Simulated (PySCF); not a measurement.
**Run report: C$_{4}$H$_{10}$GeOSi, NMR shielding calculation**

- system: C$_{4}$H$_{10}$GeOSi
- method: GIAO PBE0/pcSseg-1 NMR shielding, non-relativistic, gas phase (PySCF 2.14.0)

The geometry comes from this level: GFN2-xTB. Figures and captions count atoms from 1; the log counts them from 0 in places.

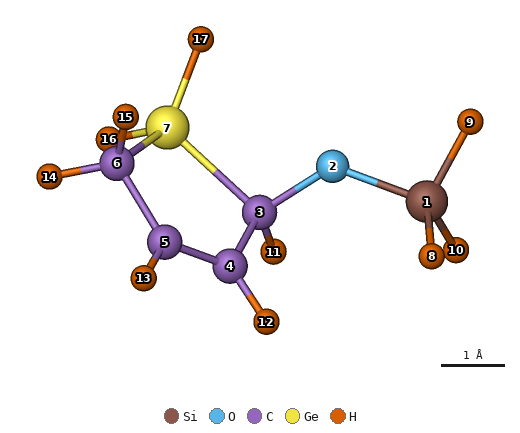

*The input geometry (ball-and-stick view, seen at a tilt; atoms are numbered from 1 in the order of the input). Sticks mark near contacts.*

Key numbers

```json
{"quantity": "outcome", "value": "converged"}
{"quantity": "total energy", "value": "−2599.228187 hartree"}
{"quantity": "HOMO", "value": "−7.37 eV"}
{"quantity": "LUMO", "value": "−0.11 eV"}
{"quantity": "dipole moment", "value": "1.09 D"}
{"quantity": "isotropic shielding, Si", "value": "391.0 ppm"}
{"quantity": "isotropic shielding, O", "value": "299.8 ppm"}
{"quantity": "isotropic shielding, C", "value": "41.5 to 169.9 ppm"}
{"quantity": "isotropic shielding, Ge", "value": "1448.2 ppm"}
{"quantity": "isotropic shielding, H", "value": "25.2 to 29.9 ppm"}
{"quantity": "hardware", "value": "1 CPU thread, shared host"}
{"quantity": "wall time", "value": "44 s"}
{"quantity": "peak memory", "value": "0.88 GiB"}
```

Notes

Spin–orbit coupling is left out, which matters for the heavy atoms.

Input
```
{"job": {"kind": "nmr", "xc": "PBE0", "basis": "pcSseg-1"}, "charge": 0, "multiplicity": 1}
Si     2.667589    -0.929029    -0.254395
O      1.316752    -0.433284     0.487986
C      0.472902     0.650546     0.141081
C     -0.275092     0.364092    -1.127153
C     -1.548200     0.006375    -1.077259
C     -2.277458    -0.066846     0.230070
Ge    -0.970278     0.684431     1.521631
H      2.407516    -1.442482    -1.603859
H      3.077368    -1.963893     0.681115
H      3.620321     0.181475    -0.370053
H      1.080511     1.554971     0.030969
H      0.279180     0.402428    -2.053940
H     -2.100684    -0.244446    -1.973327
H     -3.215179     0.487858     0.173095
H     -2.535451    -1.104664     0.449966
H     -1.365824     2.047401     2.035733
H     -0.640973    -0.182901     2.698429
```

The first line tells a small driver script what to run in PySCF; the rest is the geometry in Å.

Launch command:
```bash
OMP_NUM_THREADS=1 python <driver script> task.json out
```

Log
```
coarse grid: 64448 points
cycle   1  E = -2599.0951840472  dE =  1.878e-01  |g| = 1.084e+00  |ddm| = 3.877e+00
cycle   2  E = -2598.9182316904  dE =  1.770e-01  |g| = 1.414e+00  |ddm| = 1.737e+00
cycle   3  E = -2599.2169557136  dE = -2.987e-01  |g| = 2.518e-01  |ddm| = 1.317e+00
cycle   4  E = -2599.2275227388  dE = -1.057e-02  |g| = 7.126e-02  |ddm| = 2.195e-01
cycle   5  E = -2599.2281671004  dE = -6.444e-04  |g| = 1.593e-02  |ddm| = 6.235e-02
cycle   6  E = -2599.2282189657  dE = -5.187e-05  |g| = 7.582e-03  |ddm| = 1.902e-02
cycle   7  E = -2599.2282323854  dE = -1.342e-05  |g| = 1.422e-03  |ddm| = 6.893e-03
cycle   8  E = -2599.2282328476  dE = -4.622e-07  |g| = 4.579e-04  |ddm| = 1.656e-03
final grid: 134728 points
cycle   9  E = -2599.2281873712  dE = -1.644e-09  |g| = 6.525e-04  |ddm| = 1.857e-03
cycle  10  E = -2599.2281872159  dE =  1.553e-07  |g| = 1.015e-03  |ddm| = 1.489e-03
cycle  11  E = -2599.2281874757  dE = -2.598e-07  |g| = 1.108e-04  |ddm| = 9.260e-04
cycle  12  E = -2599.2281874788  dE = -3.065e-09  |g| = 7.864e-06  |ddm| = 9.562e-05
cycle  13  E = -2599.2281874788  dE = -1.182e-11  |g| = 4.706e-06  |ddm| = 1.339e-05
```

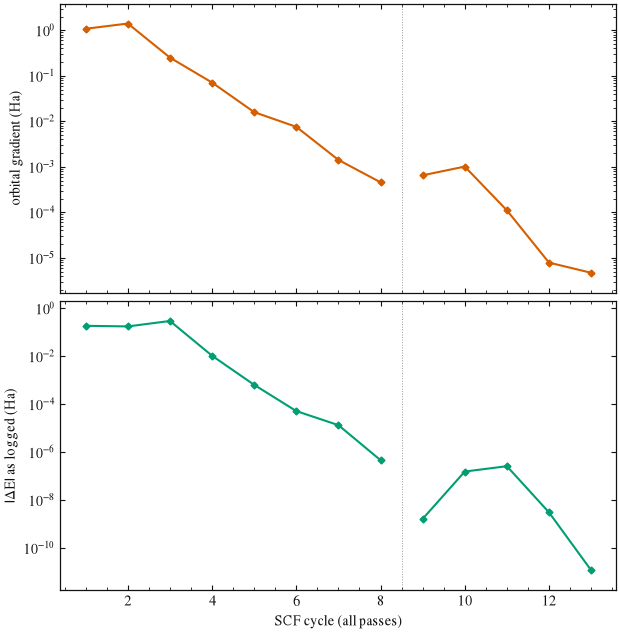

*Convergence of the self-consistent field: orbital gradient and size of the energy change against the SCF cycle. The dotted line marks the change from a coarse to the final integration grid.*

The first 8 cycles use a coarse grid, the final grid takes over at cycle 9, and the field converges after 13 cycles in all.

```
converged SCF energy = -2599.2281874788

GIAO shielding tensors (ppm)
atom      isotropic    diamagn.    paramagn.     s11        s22        s33       span
  0 Si     390.971     880.728    -489.757    340.045    360.562    472.305    132.260
  1 O      299.762     398.759     -98.997    248.485    298.266    352.535    104.050
  2 C      112.637     245.947    -133.310     85.334    104.578    147.999     62.665
  3 C       47.065     257.450    -210.385    -64.244     62.505    142.934    207.178
  4 C       41.473     255.231    -213.758    -63.332     46.761    140.991    204.323
  5 C      169.890     252.107     -82.217    156.615    159.459    193.594     36.979
  6 Ge    1448.195    2753.415   -1305.220   1333.465   1450.539   1560.581    227.116
  7 H       26.738      30.000      -3.262     22.808     25.624     31.783      8.975
  8 H       27.008      29.611      -2.602     22.970     25.278     32.777      9.808
  9 H       26.850      29.435      -2.584     23.616     25.005     31.930      8.314
 10 H       27.049      31.491      -4.442     23.431     27.000     30.717      7.286
 11 H       25.154      32.899      -7.745     23.162     25.019     27.281      4.119
 12 H       25.222      30.950      -5.728     22.621     26.265     26.781      4.160
 13 H       29.930      28.988       0.941     24.648     27.240     37.902     13.254
 14 H       29.581      29.931      -0.350     25.045     26.575     37.122     12.077
 15 H       27.321      28.611      -1.290     20.898     21.717     39.347     18.449
 16 H       27.468      28.769      -1.301     21.044     22.386     38.974     17.930
```

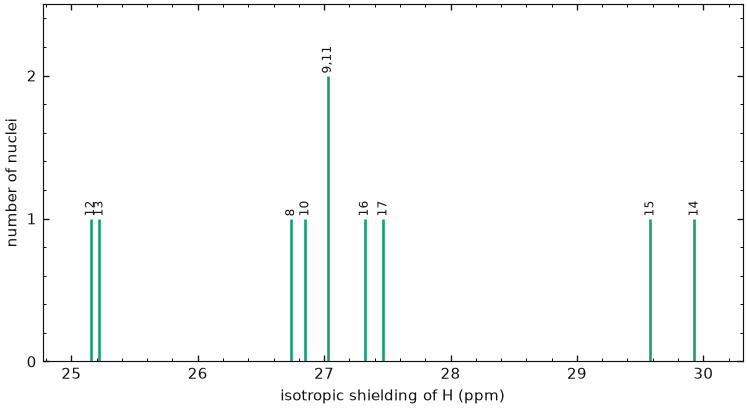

*Isotropic shieldings of the hydrogen nuclei in this fixed geometry, labelled by atom number; shielding grows to the right, so chemical shift grows to the left.*

The least shielded is H12 (25.2 ppm), the most shielded H14 (29.9 ppm).

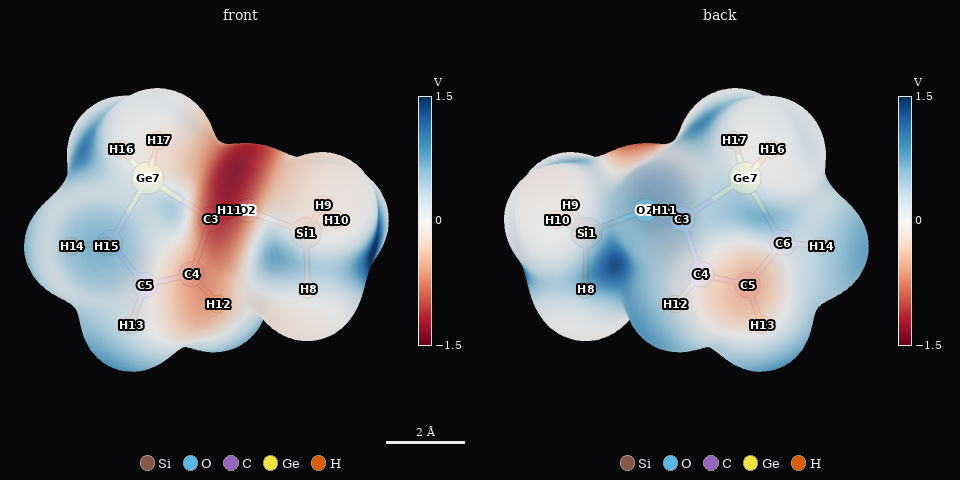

*The electrostatic potential painted on the density surface at 0.002 e/bohr³, seen face on and from behind; red is negative and blue positive.*

Its dipole moment is 1.09 D.

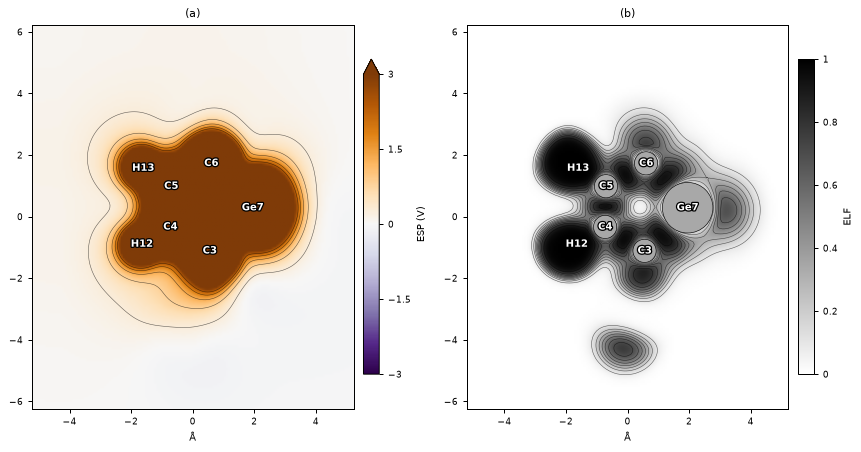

*(a) electrostatic potential; (b) ELF on the plane of atoms C5, C4 and H12. Grey discs, where drawn, cover atomic cores.*

Atoms in the plane: C, Ge and H. C–C (1.32 Å): the ELF peaks at about 0.95 between the atoms (a multiple bond by its length, whose ELF region spreads away from the axis). C–Ge (1.99 Å): the ELF peaks at about 0.95 in the valence shell of C, 0.7 Å from its nucleus, and is about 0.75 at the midpoint. The potential has no marked negative region in this plane.

Hardware: one thread of Arm Neoverse V1. The machine was shared with other jobs.
